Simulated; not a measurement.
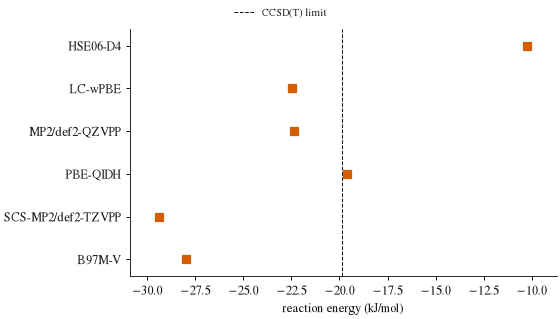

Electronic reaction energy of CH₉AlSiSn ([CH3][SnH]([AlH2])[SiH3]) + GeNH₅ ([NH2][GeH3]) → GeSiNH₇ ([SiH3][NH][GeH3]) + CH₇AlSn ([CH3][SnH2][AlH2]) (SMILES in brackets) at several levels (functionals in def2-TZVPP unless a basis is named), isolated molecules at PBE0-D4 triple-zeta geometries, minima by their frequencies, no zero-point or thermal terms. The line is frozen-core CCSD(T) at the basis limit (MP2 extrapolated from triple and quadruple zeta, plus CCSD(T) less MP2 in a smaller set). PBE-QIDH holds a correlation term that converges slowly with the basis, so part of the distance to the limit is basis error. No dispersion term is added to LC-wPBE and PBE-QIDH. The distance of MP2/def2-QZVPP and SCS-MP2/def2-TZVPP to the limit includes basis error. Core potentials past Kr. The limit lies 4.1 kJ/mol from CCSD(T)/def2-TZVPP, so the line itself is uncertain by a part of that.

Question: What do zero-point energy and temperature add?

Answer: Zero-point change −7.1 kJ/mol; at 298.15 K and 1 bar the CCSD(T) limit plus thermal terms gives an enthalpy of reaction of −28.4 and a free energy of −29.0 kJ/mol (harmonic PBE0-D4 modes, ideal gas).

Question: What range do the values span, the line included?

Answer: From −29.4 kJ/mol (SCS-MP2/def2-TZVPP) to −10.2 kJ/mol (HSE06-D4).

Note: no scalar relativity up to krypton; outer-core shells are correlated without core-valence functions, which makes the correlated values less sure; spin-orbit coupling is left out, and with Sn it can shift these values.
